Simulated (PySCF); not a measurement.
## Run report: Ti⁻, atomic calculation

Ti⁻, configuration 1s2 2s2 2p6 3s2 3p6 3d3 4s2, multiplicity 4. Computed at this level: unrestricted HF, aug-cc-pVTZ plus 1 even-tempered diffuse shell per l, non-relativistic, point nucleus (PySCF).

### The input
```python
from pyscf import gto, scf, dft, mp, cc
import basis_set_exchange as bse
mol = gto.M(atom="Ti 0 0 0", charge=-1, spin=3, symmetry="D2h",
            basis=gto.basis.parse(bse.get_basis("aug-cc-pVTZ", elements=["Ti"], fmt="nwchem", augment_diffuse=1)))
mf = scf.UHF(mol)
mf.irrep_nelec = {'Ag': (4, 4), 'B1g': (1, 0), 'B2g': (1, 0), 'B3g': (1, 0), 'B1u': (2, 2), 'B2u': (2, 2), 'B3u': (2, 2)}
mf.kernel()
```

The script is an equivalent of what the driver set up; the driver started from orbitals of its own, so the log can be shorter than this script's would be, and it computed the properties (radii, ⟨L²⟩, response) afterwards. It held the occupations shell by shell, which the script's counts by irreducible representation don't always enforce.

Hardware: 1 CPU thread, shared host.

### Log (extracts)
```
damping factor = 0
level_shift factor = 0
DIIS = <class 'pyscf.scf.diis.CDIIS'>
diis_start_cycle = 1
diis_space = 10
diis_damp = 0
SCF conv_tol = 1e-09
SCF conv_tol_grad = None
number electrons alpha = 13  beta = 10
cycle= 1 E= -848.387055665199  delta_E= -0.00522  |g|= 0.0249  |ddm|= 0.042
cycle= 2 E= -848.387229377614  delta_E= -0.000174  |g|= 0.00507  |ddm|= 0.0104
cycle= 3 E= -848.387238141793  delta_E= -8.76e-06  |g|= 0.000821  |ddm|= 0.0246
cycle= 4 E= -848.387238678028  delta_E= -5.36e-07  |g|= 0.000404  |ddm|= 0.00691
cycle= 5 E= -848.387238878875  delta_E= -2.01e-07  |g|= 6.79e-05  |ddm|= 0.00499
cycle= 6 E= -848.387238894219  delta_E= -1.53e-08  |g|= 1.04e-05  |ddm|= 0.00203
cycle= 7 E= -848.387238894915  delta_E= -6.96e-10  |g|= 2.84e-06  |ddm|= 0.000774
converged SCF energy = -848.387238894915  <S^2> = 4.4769017  2S+1 = 4.3482878
```

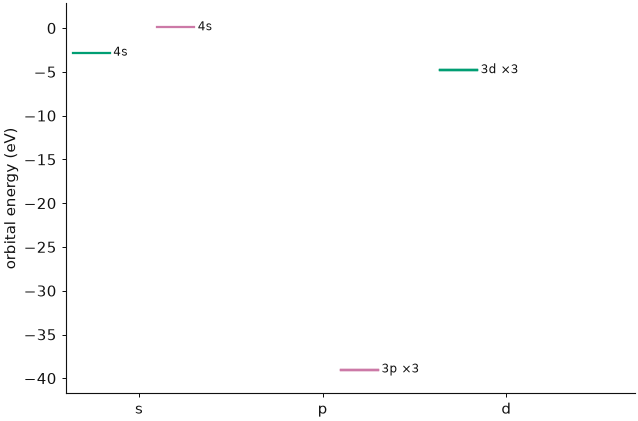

**Figure 1.** Orbital energies of the mean field, from the top down to −39.0 eV, by angular momentum, α spin at the left of each column and β at the right; ×n counts the orbitals under one label. The highest filled orbital is 4s β at 0.107 eV, the lowest empty one p β at 1.53 eV. A filled level above zero isn't a property of the atom (see the remarks).

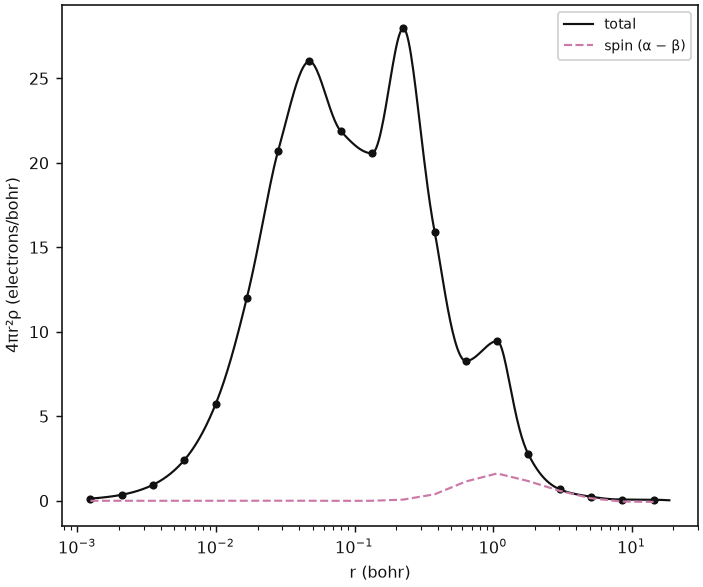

**Figure 2.** Spherically averaged radial density 4πr²ρ of the mean field and its spin part; markers are the stored points, which are sparse, and the line is a monotone interpolation between them. The largest stored value is 28.0 electrons/bohr at r = 0.23 bohr. Root-mean-square radii of the shells: 2p 0.321, 2s 0.353, 3s 1.10, 3p 1.20, 3d 2.01, 4s 9.82 bohr. That of 4s is set by the basis, since the level lies above zero.

### Key numbers

```tsv
quantity	value
outcome	converged; a filled orbital lies above zero
total energy	−848.387239 hartree
kinetic energy	848.353350 hartree
−E/T (1 by the virial theorem at the basis-set limit)	1.0000
⟨S²⟩	4.477
⟨L²⟩	12.03
SCF iterations	7
CPU time	5.1 s (integrals apart)
```

### Notes

The highest filled orbital (4s, 0.107 eV) lies above zero. Hartree–Fock in this basis doesn't bind the extra electron, and only the finite basis holds it. ⟨S²⟩ is 4.48 where a pure state of this multiplicity has 3.75, so the determinant is spin-contaminated.
